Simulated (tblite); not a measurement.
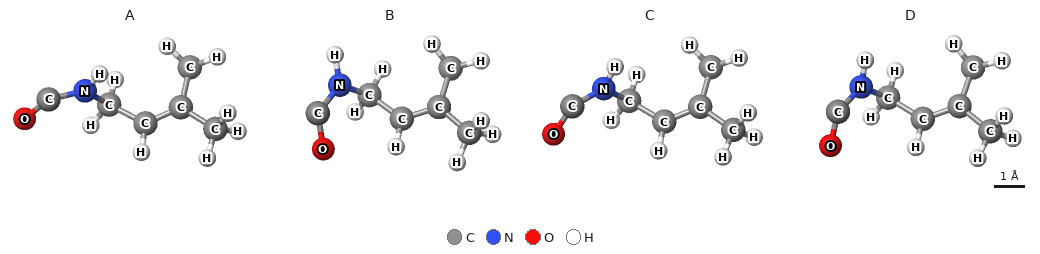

4 geometries from one relaxation of C₆H₁₀NO (multiplicity 2), in shuffled order. Style: ball-and-stick. Shown at a tilt.

The calculation used GFN2-xTB geometry optimisation, gas phase in tblite. 

Put them in the order of the run, from the start to the converged end.

B, D, C, A. They are steps 0, 45, 70, 117, at +0.864 eV, +0.063 eV, +0.025 eV relative to the last. The atom that moves furthest after the best rigid fit is the O atom (1.83 Å). Largest moves by element: O 1.83 Å, H 1.29 Å, C 0.65 Å, N 0.34 Å. Near-neighbour distances that change, for instance: C–N 1.420 → 1.306 Å, H–N 1.062 → 1.009 Å, C–O 1.253 → 1.203 Å, C–N 1.445 → 1.494 Å. Bond angles that change, for instance: N–C–O 121.0° → 134.3°, H–C–H 114.7° → 108.0°, C–C–H 103.5° → 110.1°. Groups turn about C–N by about 70°. After 117 geometry steps the energy has fallen by 0.864 eV. Cost: 0.59 s on 1 thread of Arm Neoverse V2, on a shared host.
